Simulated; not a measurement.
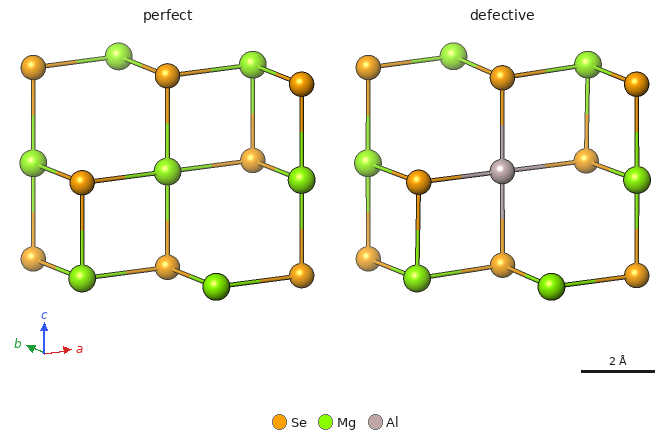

Left: perfect MgSe. Right: the same region with one point defect, after relaxing the atoms in a supercell of 64 sites. A ball-and-stick model of the atoms within 5.4 Å of one point, in a slice 3.4 Å thick across the line of sight, seen from a free direction.

Computed with DFT, PBEsol, PAW, plane waves. (plane-wave cutoff 420 eV; k-point mesh 1 × 1 × 1; mesh shifted by (0.25, 0.25, 0.25); collinear spin) Fermi-Dirac smearing of 0.01 eV. The axes drawn are those of the host's conventional cell.

### Which defect is it?

A magnesium atom is replaced by aluminium.

The charge state of the cell is 0.

### How does the lattice respond?

In the host the Mg atom has 6 Se at 2.72 Å; the Al atom ends with 6 Se at 2.67 Å. Of the host's atoms, a selenium atom moves furthest from its site, by 0.06 Å. The cell's net moment is 1.00 μB.

Time and hardware: the PBEsol relaxation behind this (64 atoms in its input) took 5.6 s of wall time on one NVIDIA GB200 GPU, with 8 threads of Arm Neoverse V2. The machine was shared, so the time is rough. The program was a development build.
